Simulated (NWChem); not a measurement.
**Single-point calculation, with input and output: SiBrCl3 (charge +1)**

System: SiBrCl3, charge +1, multiplicity 2.
Method: SVWN5/cc-pVDZ, UKS (NWChem 7.3.0).

The run did not end well. The geometry is that of the parent species in another charge or spin state. The geometry comes from this level: PBE0-D4/def2-TZVP.

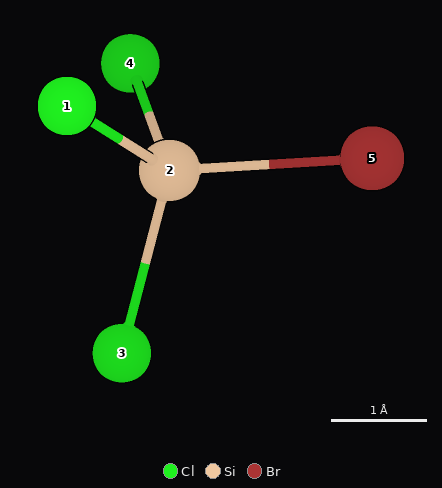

*The structure as given in the input (ball-and-stick view, seen at a tilt; atoms are numbered from 1 in the order of the input).*

Input
```
start mymol
title "BrCl3Si energy"
memory stack 880 mb heap 220 mb global 1100 mb
charge 1

geometry units angstrom noautosym nocenter noautoz
load format xyz mymol.xyz
end

basis spherical bse
* library cc-pVDZ
end

dft
xc slater vwn_5
mult 2
grid fine
convergence energy 1e-08
maxiter 100
mulliken
end

task dft energy
```

File mymol.xyz
```
5
BrCl3Si energy
Cl    -0.852900    -0.217700     1.821600
Si     0.003400    -0.042600    -0.003200
Cl     1.690500    -1.158200    -0.059200
Cl    -1.285700    -0.709700    -1.412800
Br     0.494400     2.054400    -0.387900
```

Machine: 1 thread of AMD EPYC (Zen 3), 16 GiB of memory available, shared host.

Command:
```bash
nwchem mymol.nw > mymol.out
```

Output
```
Northwest Computational Chemistry Package (NWChem) 7.3.0
             --------------------------------------------------------

           Job information
           ---------------

    nwchem branch   = 7.3.0
    use scalapack   = T
    input           = mymol.nw
    prefix          = mymol.
    data base       = ./mymol.db
    status          = startup
    nproc           =        1

           Memory information
           ------------------

    heap     =     28835840 doubles =      220.0 Mbytes
    stack    =    115343357 doubles =      880.0 Mbytes
    global   =    144179200 doubles =     1100.0 Mbytes (distinct from heap & stack)
    total    =    288358397 doubles =     2200.0 Mbytes
    verify   = yes
    hardfail = no

           Directory information
           ---------------------

  0 permanent = .
  0 scratch   = .

                                NWChem Input Module
                                -------------------

                                  BrCl3Si energy
                                  --------------

 Scaling coordinates for geometry "geometry" by  1.889725989
 (inverse scale =  0.529177249)

                             Geometry "geometry" -> ""
                             -------------------------

 Output coordinates in angstroms (scale by  1.889725989 to convert to a.u.)

  No.       Tag          Charge          X              Y              Z
 ---- ---------------- ---------- -------------- -------------- --------------
    1 Cl                  17.0000    -0.85290000    -0.21770000     1.82160000
    2 Si                  14.0000     0.00340000    -0.04260000    -0.00320000
    3 Cl                  17.0000     1.69050000    -1.15820000    -0.05920000
    4 Cl                  17.0000    -1.28570000    -0.70970000    -1.41280000
    5 Br                  35.0000     0.49440000     2.05440000    -0.38790000

      Atomic Mass
      -----------

      Cl                34.968850
      Si                27.976930
      Br                79.916500

 Effective nuclear repulsion energy (a.u.)     718.5685783797

            Nuclear Dipole moment (a.u.)
            ----------------------------
        X                 Y               Z
 ---------------- ---------------- ----------------
    18.3944038002    67.7512120330   -14.5095051129

            XYZ format geometry
            -------------------
     5
 geometry
 Cl                   -0.85290000    -0.21770000     1.82160000
 Si                    0.00340000    -0.04260000    -0.00320000
 Cl                    1.69050000    -1.15820000    -0.05920000
 Cl                   -1.28570000    -0.70970000    -1.41280000
 Br                    0.49440000     2.05440000    -0.38790000

 ==============================================================================
                                internuclear distances
 ------------------------------------------------------------------------------
       center one      |      center two      | atomic units |  angstroms
 ------------------------------------------------------------------------------
    2 Si               |   1 Cl               |     3.82351  |     2.02332
    3 Cl               |   2 Si               |     3.82361  |     2.02336
    4 Cl               |   2 Si               |     3.82350  |     2.02331
    5 Br               |   2 Si               |     4.13435  |     2.18780
 ------------------------------------------------------------------------------
                         number of included internuclear distances:          4
 ==============================================================================

 ==============================================================================
                                 internuclear angles
 ------------------------------------------------------------------------------
        center 1       |       center 2       |       center 3       |  degrees
 ------------------------------------------------------------------------------
    1 Cl               |   2 Si               |   3 Cl               |   109.28
    1 Cl               |   2 Si               |   4 Cl               |   109.28
    1 Cl               |   2 Si               |   5 Br               |   109.66
    3 Cl               |   2 Si               |   4 Cl               |   109.28
    3 Cl               |   2 Si               |   5 Br               |   109.66
    4 Cl               |   2 Si               |   5 Br               |   109.66
 ------------------------------------------------------------------------------
                            number of included internuclear angles:          6
 ==============================================================================

 Summary of "ao basis" -> "" (spherical)
 ------------------------------------------------------------------------------
       Tag                 Description            Shells   Functions and Types
 ---------------- ------------------------------  ------  ---------------------
 *                          cc-pVDZ                   on all atoms

                                 NWChem DFT Module
                                 -----------------

                                  BrCl3Si energy

                      Basis "ao basis" -> "ao basis" (spherical)
                      -----
  [basis functions not shown]

 Summary of "ao basis" -> "ao basis" (spherical)
 ------------------------------------------------------------------------------
       Tag                 Description            Shells   Functions and Types
 ---------------- ------------------------------  ------  ---------------------
 Cl                         cc-pVDZ                  8       18   4s3p1d
 Si                         cc-pVDZ                  8       18   4s3p1d
 Br                         cc-pVDZ                 11       27   5s4p2d

 Summary of "ao basis" -> "ao basis" (spherical)
 ------------------------------------------------------------------------------
       Tag                 Description            Shells   Functions and Types
 ---------------- ------------------------------  ------  ---------------------
 Cl                         cc-pVDZ                  8       18   4s3p1d
 Si                         cc-pVDZ                  8       18   4s3p1d
 Br                         cc-pVDZ                 11       27   5s4p2d

  Caching 1-el integrals
  itol2e modified to match energy
  convergence criterion.
  tol_rho modified to match energy
  convergence criterion.

            General Information
            -------------------
          SCF calculation type: DFT
          Wavefunction type:  spin polarized.
          No. of atoms     :     5
          No. of electrons :    99
           Alpha electrons :    50
            Beta electrons :    49
          Charge           :     1
          Spin multiplicity:     2
          Use of symmetry is: off; symmetry adaption is: off
          Maximum number of iterations: 100
          AO basis - number of functions:    99
                     number of shells:    43
          Convergence on energy requested:  1.00D-08
          Convergence on density requested:  1.00D-05
          Convergence on gradient requested:  5.00D-04

              XC Information
              --------------
                        Slater Exchange Functional  1.000 local
                      VWN V Correlation Functional  1.000 local

             Grid Information
             ----------------
          Grid used for XC integration:  fine
          Radial quadrature: Mura-Knowles
          Angular quadrature: Lebedev.
          Tag              B.-S. Rad. Rad. Pts. Rad. Cut. Ang. Pts.
          ---              ---------- --------- --------- ---------
          Cl                  1.00      123          10.0       770
          Si                  1.10      123           8.0       770
          Br                  1.15      140          10.0       974
          Grid pruning is: on
          Number of quadrature shells:   632
          Spatial weights used:  Erf1

          Convergence Information
          -----------------------
          Convergence aids based upon iterative change in
          total energy or number of iterations.
          Levelshifting, if invoked, occurs when the
          HOMO/LUMO gap drops below (HL_TOL):  1.00D-02
          DIIS, if invoked, will attempt to extrapolate
          using up to (NFOCK): 10 stored Fock matrices.

                    Damping( 0%)  Levelshifting(0.5)       DIIS
                  --------------- ------------------- ---------------
          dE  on:    start            ASAP                start
          dE off:    2 iters        100 iters           100 iters

      Screening Tolerance Information
      -------------------------------
          Density screening/tol_rho:  1.00D-11
          AO Gaussian exp screening on grid/accAOfunc:  18
          CD Gaussian exp screening on grid/accCDfunc:  20
          XC Gaussian exp screening on grid/accXCfunc:  20
          Schwarz screening/accCoul:  1.00D-09

      Superposition of Atomic Density Guess
      -------------------------------------

 Sum of atomic energies:       -4239.63248729

 Renormalizing density from     100.00 to     99

      Non-variational initial energy
      ------------------------------

 Total energy =   -4214.706495
 1-e energy   =   -7248.899984
 2-e energy   =    2315.624910
 HOMO         =      -0.665757
 LUMO         =      -0.247418

   Time after variat. SCF:     12.4

     ---------------------------------------------
      Total Density - Mulliken Population Analysis
     ---------------------------------------------

    Atom       Charge   Shell Charges
 -----------   ------   -------------------------------------------------------
    1 Cl  17    16.93   2.00  2.01  1.02  0.90  6.00  3.10  1.89  0.02
    2 Si  14    12.86   2.00  2.01  0.75  0.16  6.00  1.05  0.41  0.49
    3 Cl  17    16.93   2.00  2.01  1.02  0.90  6.00  3.10  1.89  0.02
    4 Cl  17    16.93   2.00  2.01  1.02  0.90  6.00  3.10  1.89  0.02
    5 Br  35    35.34   2.00  2.00  2.00  1.18  0.76  6.00  5.99  3.18  2.21 10.00  0.02

     --------------------------------------------
      Spin Density - Mulliken Population Analysis
     --------------------------------------------

    Atom       Charge   Shell Charges
 -----------   ------   -------------------------------------------------------
    1 Cl  17     0.33  -0.00  0.00  0.00 -0.00  0.00  0.21  0.12  0.00
    2 Si  14     0.00  -0.00 -0.00 -0.00  0.00  0.00  0.00  0.00  0.00
    3 Cl  17     0.33  -0.00  0.00  0.00 -0.00  0.00  0.21  0.12  0.00
    4 Cl  17     0.33  -0.00 -0.00  0.00  0.00  0.00  0.21  0.12  0.00
    5 Br  35     0.00  -0.00  0.00 -0.00  0.00  0.00 -0.00  0.00  0.00  0.00  0.00 -0.00
   Time prior to 1st pass:     12.4

 Grid_pts file          = ./mymol.gridpts.0
 Record size in doubles =  12289        No. of grid_pts per rec  =   3070
 Max. records in memory =    222        Max. recs in file   = *********

           Memory utilization after 1st SCF pass:
           Heap Space remaining (MW):        0.00                  54
          Stack Space remaining (MW):      115.34           115342348

   convergence    iter        energy       DeltaE   RMS-Dens  Diis-err    time
 ---------------- ----- ----------------- --------- --------- ---------  ------
 d= 0,ls=0.0,diis     1  -4234.7088300526 -4.95D+03  1.10D-02  6.46D-01    35.9
                                                     1.34D-02  6.56D-01
 d= 0,ls=0.5,diis     2  -4233.9739745843  7.35D-01  5.34D-03  1.53D+00    59.2
                                                     4.73D-03  1.20D+00
 d= 0,ls=0.5,diis     3  -4234.6874811008 -7.14D-01  2.87D-03  2.49D-01    83.1
                                                     2.40D-03  1.87D-01
 d= 0,ls=0.5,diis     4  -4234.8354407510 -1.48D-01  1.39D-03  4.68D-02   105.2
                                                     1.29D-03  4.18D-02
 d= 0,ls=0.5,diis     5  -4234.8715252688 -3.61D-02  6.23D-04  7.35D-03   133.7
                                                     7.63D-04  9.68D-03
  Resetting Diis
 d= 0,ls=0.5,diis     6  -4234.8819441676 -1.04D-02  2.99D-04  1.41D-03   156.8
                                                     5.08D-04  3.75D-03
 d= 0,ls=0.5,diis     7  -4234.8862668254 -4.32D-03  2.50D-04  4.72D-04   185.4
                                                     6.10D-04  2.51D-03
 d= 0,ls=0.5,diis     8  -4234.8899200872 -3.65D-03  1.63D-04  6.21D-04   208.1
                                                     4.37D-04  1.29D-03
 d= 0,ls=0.5,diis     9  -4234.8920351448 -2.12D-03  2.19D-04  5.21D-04   232.6
                                                     3.29D-04  8.52D-04
 d= 0,ls=0.5,diis    10  -4234.8935119701 -1.48D-03  1.78D-04  1.40D-04   260.9
                                                     2.72D-04  5.88D-04
 d= 0,ls=0.5,diis    11  -4234.8944990643 -9.87D-04  1.85D-04  2.16D-05   287.3
                                                     2.24D-04  4.75D-04
 d= 0,ls=0.5,diis    12  -4234.8950496264 -5.51D-04  1.42D-04  8.69D-05   312.7
                                                     1.82D-04  6.05D-04
 d= 0,ls=0.5,diis    13  -4234.8953694708 -3.20D-04  1.04D-04  2.73D-04   337.0
                                                     1.51D-04  7.88D-04
 d= 0,ls=0.5,diis    14  -4234.8955991263 -2.30D-04  8.86D-05  4.42D-04   367.4
                                                     1.25D-04  9.26D-04
 d= 0,ls=0.5,diis    15  -4234.8957376867 -1.39D-04  5.58D-05  6.09D-04   389.9
                                                     1.08D-04  1.06D-03
 d= 0,ls=0.5,diis    16  -4234.8959156398 -1.78D-04  6.16D-05  6.60D-04   413.6
                                                     9.14D-05  1.08D-03
 d= 0,ls=0.5,diis    17  -4234.8959884614 -7.28D-05  3.03D-05  7.84D-04   438.6
                                                     9.00D-05  1.18D-03
```

Outcome

- outcome: stopped at the time limit
- basis functions: 99
- wall time: 7.7 min
- peak memory: 0.11 GiB

Diagnosis

The run was cut off by its time limit, so the output is incomplete.
